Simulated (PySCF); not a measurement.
C₂H₇ClF₂Si₂ (SMILES F[SiH2][C@](F)(Cl)C[SiH3])

```xyz
14

F     2.1691   -0.4515   -1.2330
Si    1.2747    0.8839   -1.2103
C     0.3919    0.8367    0.5036
F    -0.6462    1.7479    0.5090
Cl    1.6031    1.4935    1.6898
C    -0.1126   -0.4966    0.9936
Si   -1.6021   -1.1577   -0.0029
H     2.1885    2.0057   -1.2749
H     0.3136    0.7432   -2.2897
H     0.7146   -1.2053    0.9592
H    -0.4121   -0.3995    2.0402
H    -2.6599   -0.1510   -0.0373
H    -1.1614   -1.4882   -1.3605
H    -2.0617   -2.3616    0.6910
```

Geometry: GFN2-xTB.

These are results of PySCF, PBE0/pcSseg-1, SCF density, gas phase, non-relativistic, not measurements.

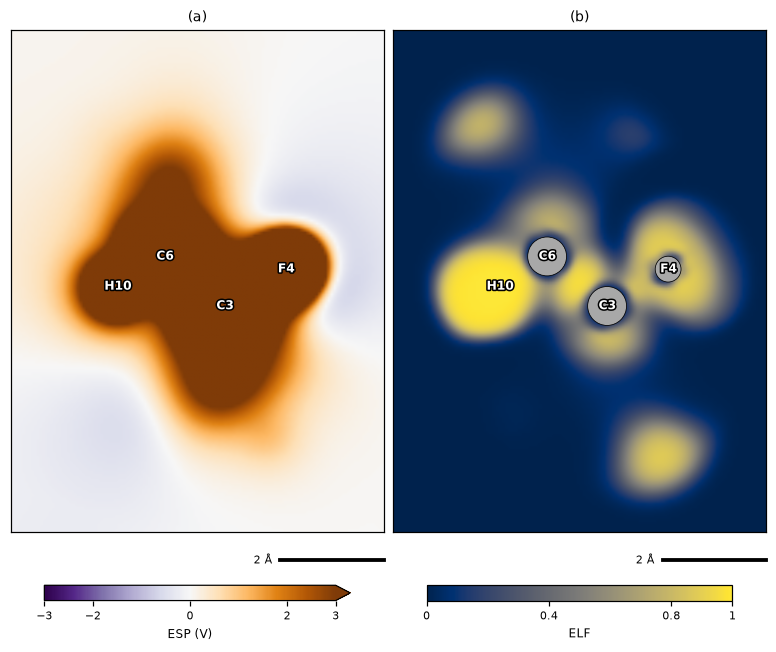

Figure 1. (a) molecular electrostatic potential; (b) electron localisation function on the plane of atoms F4, C3 and C6. Grey discs cover the atomic cores in the ELF map.

### Describe what can be read from this map.

- Atoms in the plane: C, F and H.
- C–F (1.38 Å): the ELF peaks at about 0.80 between the atoms (a polar covalent bond).
- C–C (1.51 Å): the ELF peaks at about 0.95 between the atoms (a shared electron pair).
- C–H (1.09 Å): the ELF climbs to about 1 towards the hydrogen, as it does in any bond to H: an ordinary covalent bond to hydrogen.
- The ELF also peaks beside F4, away from the bonds: lone-pair regions.
- In this plane, outside the dense part of the molecule, the potential is most negative (−0.6 V) near F4.

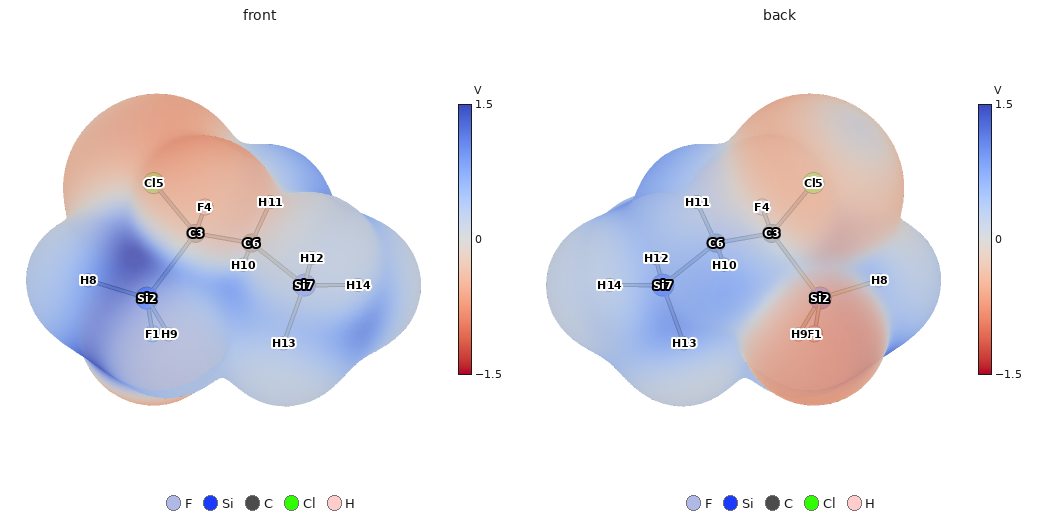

Figure 2. The molecular electrostatic potential painted on the density surface at 0.001 e/bohr³, seen from the front and from behind; red is negative and blue positive.

### Where is the surface potential most negative and most positive?

The most negative region (about −0.8 V) lies over F1 and F4, the most positive (about +1.4 V) over Si2.

Time and hardware: a run of the PBE0/pcSseg-1 NMR shielding calculation behind this (14 atoms in its input) needed 55 s (wall time) on one thread of Arm Neoverse N1, with a peak memory of 0.8 GiB. The host was shared, so the time is rough.
